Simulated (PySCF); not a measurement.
# One shape, several levels: CH4ClGaS (SMILES C[S][GaH][Cl])

Wanted: a comparison of 6 runs (HF/STO-3G, HF/3-21G, CAM-B3LYP/STO-3G, B3LYP/6-31G*, BLYP/pcseg-2, CCSD(T)/6-31G*) of CH4ClGaS. 

The calculation is run with PySCF 2.14.0.

### 1 Starting point

CH4ClGaS has 8 atoms, charge 0, and is taken as a singlet. SMILES: `C[S][GaH][Cl]`. The shape is that of a PBE0-D4/def2-TZVP optimisation. This is one conformer, not always the lowest.

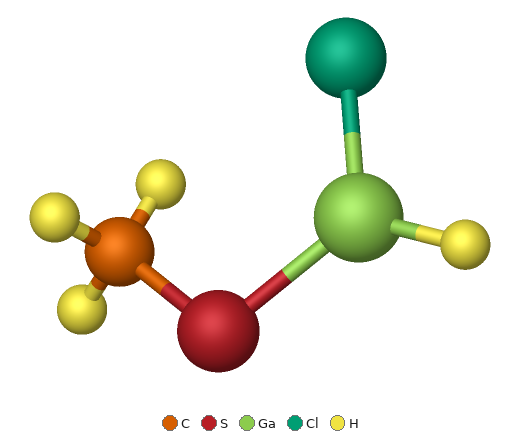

Viewed from a chosen angle; carbon orange, sulfur red, gallium green, chlorine teal, hydrogen yellow.

### 2 Energy and gradient at HF/STO-3G (run 1)

Contents of run.py:

```python
from pyscf import gto, scf

mol = gto.Mole()
mol.atom = '''
C     -0.411771     2.528831    -0.637972
S      1.420696     1.025554     1.849097
Ga     0.855290    -2.993515     1.204133
Cl    -1.624031    -4.004519    -1.855522
H     -1.853821     1.264794    -1.380634
H     -1.309769     4.190279     0.180469
H      0.844141     3.109355    -2.160902
H      2.079077    -5.120969     2.801330
'''
mol.spin = 0
mol.verbose = 4
mol.basis = 'sto-3g'
mol.max_memory = 1860
mol.unit = 'bohr'
mol.build()

calc0 = scf.RHF(mol)
calc0.conv_tol = 1e-10
calc0.kernel()
if not calc0.converged:
    calc0 = calc0.newton().run(calc0.mo_coeff, calc0.mo_occ)

e_final = calc0.e_tot
print('Final energy', e_final)
grad = calc0.nuc_grad_method().kernel()
calc0.analyze()
```

Launch:

```sh
OMP_NUM_THREADS=1 python run.py
```

Log:

```text
PySCF version 2.14.0

[... 84 lines left out ...]
Total Energy =                       -2788.477262130965300
[... 11 lines left out ...]
MO #5   energy= -41.9136285986658  occ= 2
[... 9 lines left out ...]
MO #15  energy= -6.28561498208753  occ= 2
[... 9 lines left out ...]
MO #25  energy= -0.557421777457801 occ= 2
[... 9 lines left out ...]
MO #35  energy= -0.310193808569666 occ= 2
[... 9 lines left out ...]
MO #45  energy= 0.72853978035534   occ= 0
[... 56 lines left out ...]
Dipole moment(X, Y, Z, Debye):  1.04001,  1.23507,  1.23105
```

Wall time 6.6 s (1 thread of Intel Xeon at 2.70GHz, shared host); peak memory 0.12 GiB.

### 3 Energy and gradient at HF/3-21G (run 2)

Contents of geometry.xyz:

```xyz
8

C     -0.217900     1.338200    -0.337600
S      0.751800     0.542700     0.978500
Ga     0.452600    -1.584100     0.637200
Cl    -0.859400    -2.119100    -0.981900
H     -0.981000     0.669300    -0.730600
H     -0.693100     2.217400     0.095500
H      0.446700     1.645400    -1.143500
H      1.100200    -2.709900     1.482400
```

Contents of input.py:

```python
# C[S][GaH][Cl]
from pyscf import gto, scf

mol = gto.M(
    atom='geometry.xyz',
    basis='3-21g',
    spin=0,
    verbose=3,
    charge=0,
    max_memory=1860,
)

calc0 = scf.RHF(mol)
calc0.conv_tol = 1e-10
calc0.kernel()
if not calc0.converged:
    calc0 = calc0.newton().run(calc0.mo_coeff, calc0.mo_occ)

e_final = calc0.e_tot
print('E = %.10f Eh' % e_final)
grad = calc0.nuc_grad_method().kernel()
dip = calc0.dip_moment()
pop, q = calc0.mulliken_pop()
```

Launch:

```sh
OMP_NUM_THREADS=1 python input.py
```

Log:

```text
converged SCF energy = -2806.76687039042
[... 9 lines left out ...]
Dipole moment(X, Y, Z, Debye):  0.50363,  0.36103,  0.49793
[... 74 lines left out ...]
charge of    7H =     -0.14864
```

Wall time 6.9 s (1 thread of Intel Xeon at 2.70GHz, shared host); peak memory 0.14 GiB.

Run 3 isn't shown in full; the table further down has it.

### 4 Energy and forces at B3LYP/6-31G(d) (spherical functions) (run 4)

Contents of input.py:

```python
import pyscf.grad
from pyscf import gto, dft

mol = gto.Mole()
mol.atom = [
    ('C', (-0.217900, 1.338200, -0.337600)),
    ('S', (0.751800, 0.542700, 0.978500)),
    ('Ga', (0.452600, -1.584100, 0.637200)),
    ('Cl', (-0.859400, -2.119100, -0.981900)),
    ('H', (-0.981000, 0.669300, -0.730600)),
    ('H', (-0.693100, 2.217400, 0.095500)),
    ('H', (0.446700, 1.645400, -1.143500)),
    ('H', (1.100200, -2.709900, 1.482400)),
]
mol.max_memory = 1860
mol.spin = 0
mol.verbose = 4
mol.basis = '6-31g*'
mol.build()

myscf = dft.RKS(mol)
myscf.xc = 'b3lyp'
myscf.grids.level = 5
myscf.conv_tol = 1e-10
myscf.kernel()
if not myscf.converged:
    myscf = myscf.newton().run(myscf.mo_coeff, myscf.mo_occ)

e_final = myscf.e_tot
print(f'total energy: {e_final:.8f} hartree')
grad = myscf.Gradients().kernel()
dip = myscf.dip_moment()
pop, q = myscf.mulliken_pop()
```

Launch:

```sh
OMP_NUM_THREADS=1 python input.py
```

Log:

```text
PySCF version 2.14.0

[... 78 lines left out ...]
converged SCF energy = -2823.60356343365
total energy: -2823.60356343 hartree
[... 12 lines left out ...]
Dipole moment(X, Y, Z, Debye):  0.23825,  0.93672,  0.17020
[... 99 lines left out ...]
charge of    7H =      0.09299
```

Wall time 76 s (1 thread of Intel Xeon at 2.70GHz, shared host); peak memory 0.88 GiB.

Run 5 isn't shown in full; the table further down has it.

### 5 The energy at CCSD(T)/6-31G(d) (spherical functions) (run 6)

Contents of input.py:

```python
from pyscf import gto, scf, cc

mol = gto.Mole()
mol.atom = [
    ('C', (-0.217900, 1.338200, -0.337600)),
    ('S', (0.751800, 0.542700, 0.978500)),
    ('Ga', (0.452600, -1.584100, 0.637200)),
    ('Cl', (-0.859400, -2.119100, -0.981900)),
    ('H', (-0.981000, 0.669300, -0.730600)),
    ('H', (-0.693100, 2.217400, 0.095500)),
    ('H', (0.446700, 1.645400, -1.143500)),
    ('H', (1.100200, -2.709900, 1.482400)),
]
mol.spin = 0
mol.basis = '6-31g*'
mol.charge = 0
mol.max_memory = 1860
mol.verbose = 3
mol.build()

mf = scf.RHF(mol)
mf.conv_tol = 1e-10
mf.kernel()
if not mf.converged:
    mf = mf.newton().run(mf.mo_coeff, mf.mo_occ)

mycc = cc.CCSD(mf, frozen=20)
mycc.kernel()
e_t = mycc.ccsd_t()
etot = mycc.e_tot + e_t
print('E(%s) = %.9f' % ('CCSD(T)', etot))
mf.analyze()
```

Launch:

```sh
OMP_NUM_THREADS=1 python input.py
```

Log:

```text
converged SCF energy = -2820.24156547331
[... 18 lines left out ...]
MO #15  energy= -6.63347593174419  occ= 2
[... 14 lines left out ...]
MO #30  energy= -0.598332428083122 occ= 2
[... 14 lines left out ...]
MO #45  energy= 0.282292067526735  occ= 0
[... 14 lines left out ...]
MO #60  energy= 0.743022330232334  occ= 0
[... 14 lines left out ...]
MO #75  energy= 1.25758448079729   occ= 0
[... 14 lines left out ...]
MO #90  energy= 3.42827613989873   occ= 0
[... 9 lines left out ...]
Dipole moment(X, Y, Z, Debye):  0.31747,  0.60176,  0.27102
```

Run time: 33 s. Hardware: 1 thread of Intel Xeon at 2.70GHz, shared host; peak memory 0.38 GiB.

### 6 All runs side by side

```csv
run,level,integration grid,task,energy (Eh),dipole moment (D) of the reference,HOMO energy (eV),LUMO energy (eV),wall time
1,HF/STO-3G,–,gradient,-2788.477262,2.03,-7.59,4.53,6.6 s
2,HF/3-21G,–,gradient,-2806.766870,0.79,-10.30,1.20,6.9 s
3,CAM-B3LYP/STO-3G,5,gradient,-2791.310807,2.37,-4.20,1.57,58 s
4,B3LYP/6-31G* (spherical functions),5,gradient,-2823.603563,0.98,-7.11,-1.50,76 s
5,BLYP/pcseg-2,5,gradient,-2823.997526,1.02,-6.13,-2.00,5.2 min
6,CCSD(T)/6-31G* (spherical functions),–,energy,-2820.901977,0.73,-10.08,1.40,33 s
```

### 7 Outcome

| quantity | value |
| --- | --- |
| run 6: total energy | -2820.90198 Eh |
| run 6: dipole moment (Hartree–Fock density) | 0.73 D |
| run 6: HOMO energy (Hartree–Fock orbitals) | -10.08 eV |
| run 6: LUMO energy (Hartree–Fock orbitals) | 1.40 eV |
| run 6: HOMO–LUMO gap (Hartree–Fock orbitals) | 11.48 eV |
| run 6: correlation energy (20 core orbitals frozen) | -660.4 mEh |
| run 6: (T) correction | -17.64 mEh |
| run 6: T1 diagnostic | 0.012 |

**Reading.** Over runs 1, 2, 3, 4, 5 the dipole moment (its size) runs from 0.79 D (HF/3-21G) to 2.37 D (CAM-B3LYP/STO-3G). The two ends differ in method and basis. Over runs 1, 2, 3, 4, 5 the HOMO–LUMO gap runs from 4.13 eV (BLYP/pcseg-2) to 12.12 eV (HF/STO-3G). Totals of different functionals can't be ranked against each other. In runs 1, 3 the basis is minimal, so the values are rough. All runs together took 8.2 min, the longest 5.2 min.
